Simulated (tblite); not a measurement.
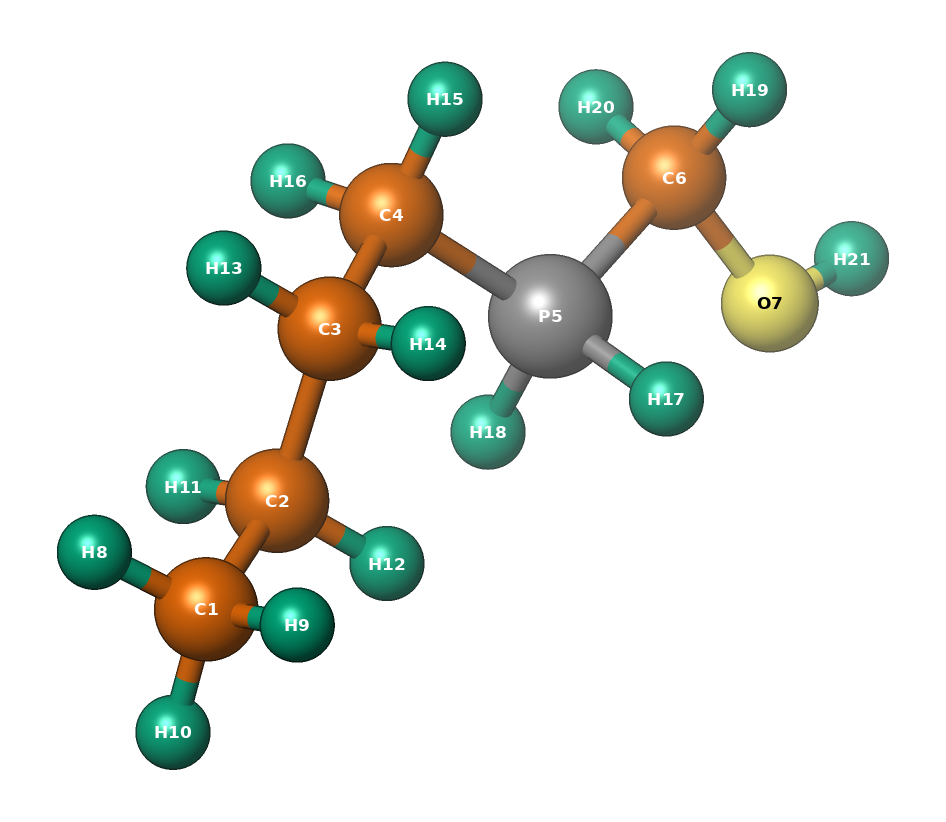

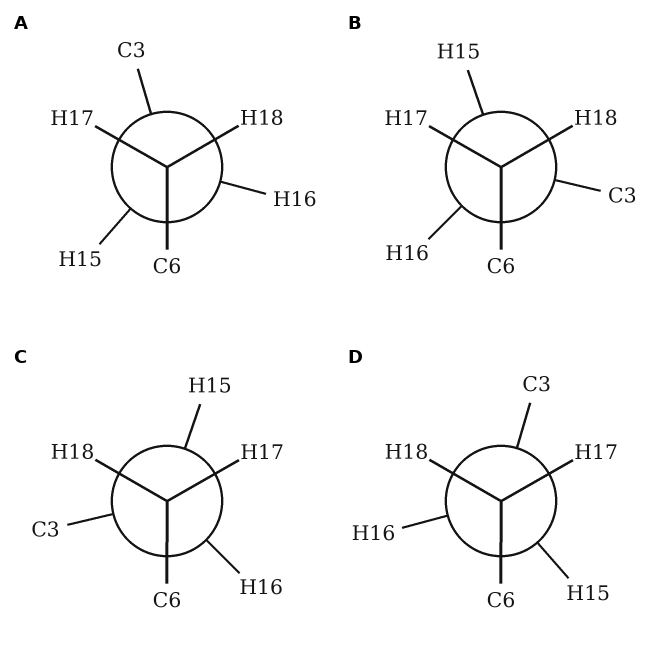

Depth is shown by fading: the farther an atom, the more it takes the colour of the background. Bonds that would overlap in a projection are set slightly apart. Charge +1, singlet. Computed geometry: GFN2-xTB optimisation. A GFN2-xTB frequency run at this geometry shows a minimum.

Q: Which Newman projection shows the view along P5–C4, with P5 in front?

A: D. The torsion angle C6–P5–C4–C3 is −163°, antiperiplanar (anti).

Timing: the GFN2-xTB harmonic vibrations run behind this (21 atoms in its input) took 0.79 s of wall time on one thread of Intel Xeon Platinum 8488C, with a peak memory of 0.18 GiB. The host was shared with other jobs, which can slow a run.
